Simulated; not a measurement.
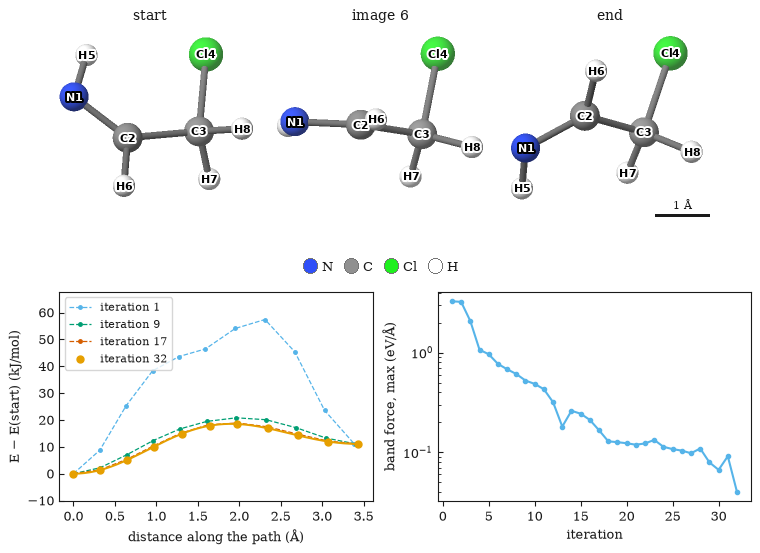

NEB run on C₂H₄ClN. Images are numbered from 0 (start) to 10 (end). The plot follows the band through its iterations. The picture is a ball-and-stick view, seen at a tilt.

The calculation used RKS PBE-D4/def2-SVP. Set-up: 9 movable images; climbing image; force threshold 0.05 eV/Å; iteration limit 60; optimiser FIRE; largest step 0.5 Å; starting path through a guess of the saddle point.

Question: Did the band converge, and can the barrier be trusted?

Answer: The run is converged, with reservations. The band converged in 32 iterations. The largest component of the band force went from 3.3 to 0.04 eV/Å. The climbing image converged on the top of the path. Its curvatures weren't checked. The step length is far from the usual. The first iteration put the highest image at 57.4 kJ/mol. Forward barrier 18.5 kJ/mol, backward barrier 7.4 kJ/mol, with image 6 at the top; the reaction energy is +11.1 kJ/mol.

The PBE-D4/def2-SVP path search behind this (8 atoms in its input) took 10 min of wall time on one thread of Intel Xeon at 2.7 GHz, with a peak memory of 0.12 GiB. The host was shared, and the program was a development build.
